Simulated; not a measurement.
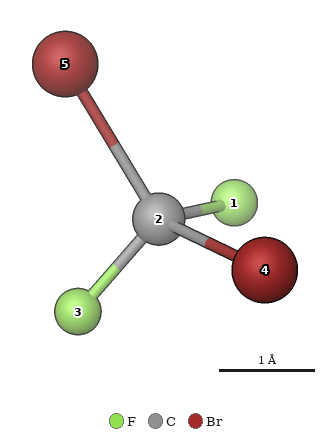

The structure (ball-and-stick view, seen at a tilt; atoms are numbered from 1 in the order of the input). Bond lengths as drawn: Br–C 1.93 to 2.03 Å and C–F 1.32 Å.

# Single-point calculation of CBr₂F₂

- system: CBr₂F₂
- method: HF/def2-SVP, RHF

A bond length was changed on purpose from its optimised value.

The input:
```yaml
basis:
  gaussian:
    orbitals: def2-SVP
crystal:
  periodic: [false, false, false]
  atoms:
    - symbol: F
      position_ang: [-0.934707, -0.089728, 1.072922]
    - symbol: C
      position_ang: [0.040493, -0.063928, 0.177522]
    - symbol: F
      position_ang: [0.950493, -0.957728, 0.533222]
    - symbol: Br
      position_ang: [-0.709300, -0.561200, -1.642100]
    - symbol: Br
      position_ang: [0.845693, 1.693572, 0.163622]
hamiltonian:
  xc: hf
```

Command:
```bash
dft run input.yaml --threads 1 --pin off --max-ram 2610MiB --events-out events.jsonl --progress --plain --runs-dir runs
```

Log:
```
Functional definition: HF
  name "HF"
  exchange = exact_x
  correlation = 0
1015 factors; integrals over basis functions are off by at most 1.1e-3 eV
mean field evaluation 1: about -146412.2195 eV, gradient 4.3e1 eV
mean field evaluation 2: about -146412.3915 eV, gradient 4.4e1 eV
mean field evaluation 4: about -146416.7327 eV, gradient 2.6e0 eV
mean field evaluation 8: about -146416.7784 eV, gradient 2.3e-1 eV
mean field -146416.77862472 eV, -5380.7173696012 hartree, gradient 1.8e-5 eV, S^2 0.000000; 0 other end points of the search recorded, 0 dependent functions left out
reference -146416.77862472 eV, -5380.7173696012 hartree; 47, 47 occupied and 59, 59 virtual orbitals, 1015 factors
Total energy: -146416.77862472 eV, -5380.7173696012 hartree
```

Key numbers:

- outcome: converged
- total energy: −5380.717370 hartree
- basis functions: 106
- SCF solution under orbital rotations: stable
- hardware: 1 thread of Arm Neoverse V1, 24 GiB of memory available, shared host
- wall time: 2 s
- peak memory: 0.22 GiB
